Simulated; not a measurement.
**CH2BFGa (charge +1, triplet): density, localisation and related maps**

Input file:

```
crystal:
  periodic: [false, false, false]
  atoms:
    - symbol: C
      position_ang: [-1.515123, -0.885764, 0.869338]
    - symbol: B
      position_ang: [-1.863795, -1.829187, 2.062978]
    - symbol: F
      position_ang: [-2.938188, -1.504285, 2.787852]
    - symbol: Ga
      position_ang: [-3.044061, 0.648558, 0.922093]
    - symbol: H
      position_ang: [-1.192564, -2.806039, 2.317236]
    - symbol: H
      position_ang: [-0.736870, -0.839898, 0.087218]
basis:
  gaussian: {orbitals: def2-TZVPD}
output: {forces: true, orbitals: {seedname: orbitals}}
magnetization: {spin_polarized: true, initial_magnetization: 2}
total_charge: 1
hamiltonian: {xc: {name: PBE0}}
```

Run with:

```sh
dft run input.yaml --threads 1 --pin off --max-ram 2610MiB --events-out events.jsonl --progress --plain --runs-dir runs
```

Geometry: BLYP-D3(BJ)/def2-SVP.

Computed with an electronic-structure code, isolated molecule in a Gaussian basis; Kohn-Sham density functional theory, functional PBE0.

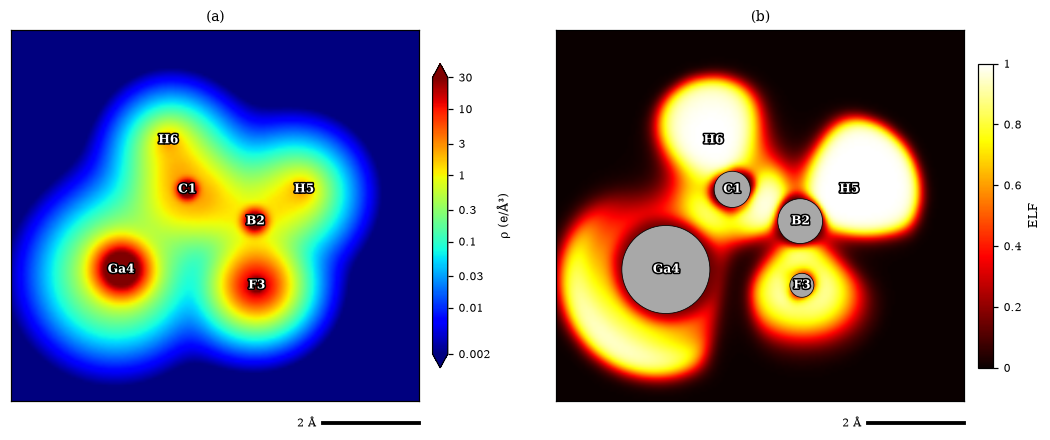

Figure 1. (a) total electron density; (b) electron localisation function on the molecular plane. Grey discs cover the atomic cores in the ELF map.

### Describe what can be read from this map.

Atoms in the plane: C, B, F, Ga and H. B–F (1.34 Å): ρ at the midpoint is about 2.1 e/Å³; the ELF peaks at about 0.85 between the atoms (a shared but strongly polarised pair). C–B (1.56 Å): ρ at the midpoint is about 1.4 e/Å³; the ELF peaks at about 0.95 between the atoms: a covalent bond. C–Ga (2.17 Å): ρ is about 0.51 e/Å³ halfway; the ELF peaks at about 0.85 in the valence shell of C, 0.7 Å from its nucleus, and is about 0.50 at the midpoint. C–H (1.10 Å): ρ is about 2 e/Å³ halfway; the ELF climbs to about 1 towards the hydrogen, as it does in any bond to H: a covalent bond by its length. B–H (1.21 Å): ρ is about 1.3 e/Å³ halfway; the ELF climbs to about 1 towards the hydrogen: a covalent bond by its length. The ELF also peaks beside F3, away from the bonds: non-bonding electrons, paired or unpaired.

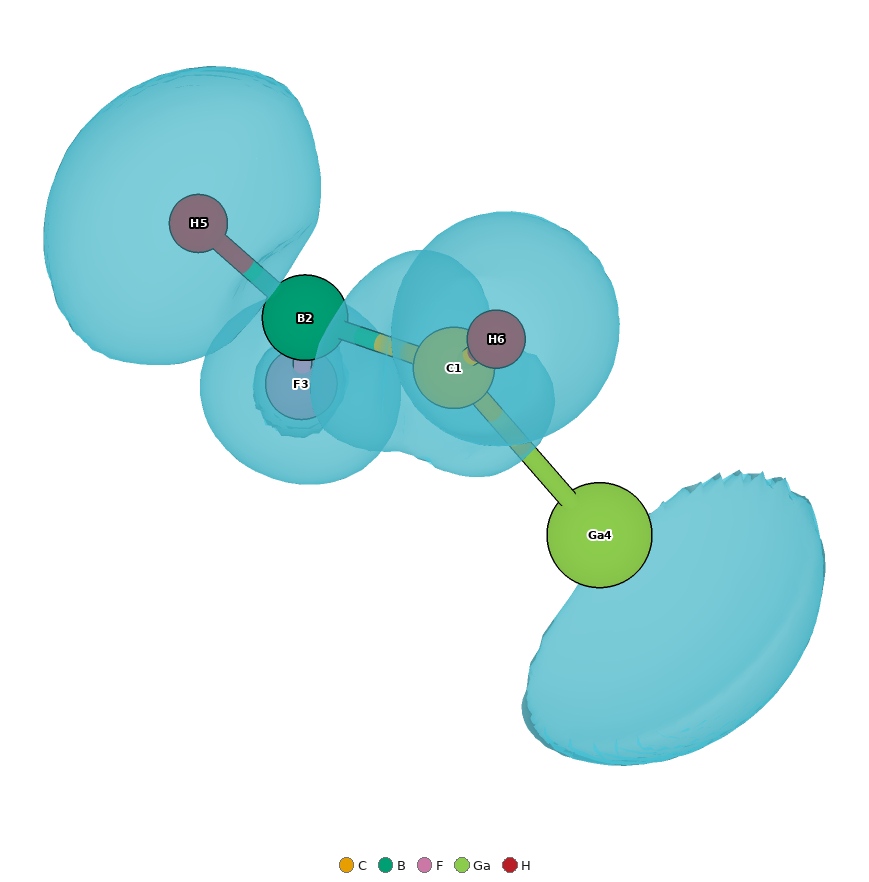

Figure 2. Isosurface of the ELF at 0.75 (cyan), seen at an oblique angle. Only the valence region is drawn (cores and ρ < 0.01 e/Å³ removed).

### Identify the bonds, lone pairs and shells in this picture.

The ELF exceeds this value in one region between bonded B–C atoms (shared pairs), two regions around hydrogen nuclei, one region on F in which the atom's valence shell and bonds are merged and one lobe on Ga, pointing away from the bonds (non-bonding electrons).

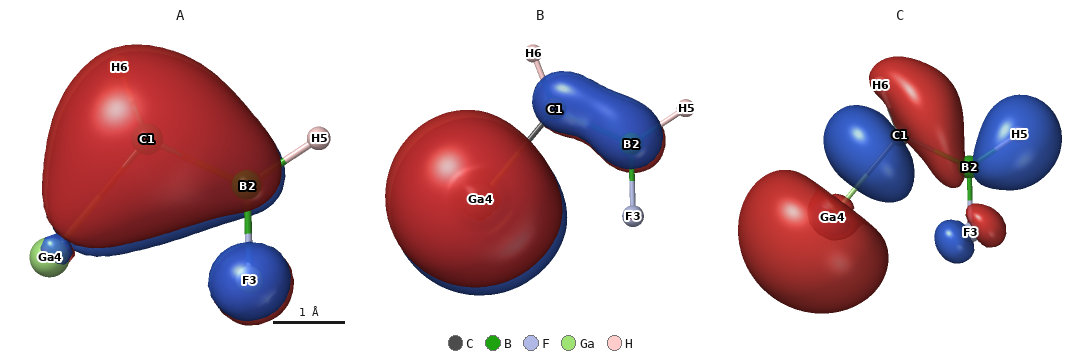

Figure 3. Three frontier orbitals at ±0.08 Å⁻³ᐟ² (red and blue are the two phases), in no order.

### Order the three orbitals by energy and name them. All are α orbitals.

A is the HOMO−1 (α) (−13.98 eV). By Hirshfeld shares it lies mainly on C1 (about 65 %), B2 (about 15 %) and Ga4 (about 10 %); it changes sign across the molecular plane (π type). C is the HOMO (α) (−13.17 eV). By Hirshfeld shares it lies mainly on Ga4 (about 50 %), C1 (about 30 %), B2 (about 10 %) and H5 (about 5 %); it is symmetric in the molecular plane (an in-plane orbital: σ, lone-pair or in-plane π type). B is the LUMO (α) (−7.34 eV). By Hirshfeld shares it lies mainly on Ga4 (about 85 %) and C1 (about 5 %); it changes sign across the molecular plane (π type).

### What is the gap between the highest occupied and lowest empty α orbitals?

5.83 eV between the orbital energies.

The run behind this (6 atoms in its input) needed 25 s of wall time on one thread of Intel Xeon at 2.5 GHz (Skylake/Cascade Lake). The host was shared, and the program was a development build.
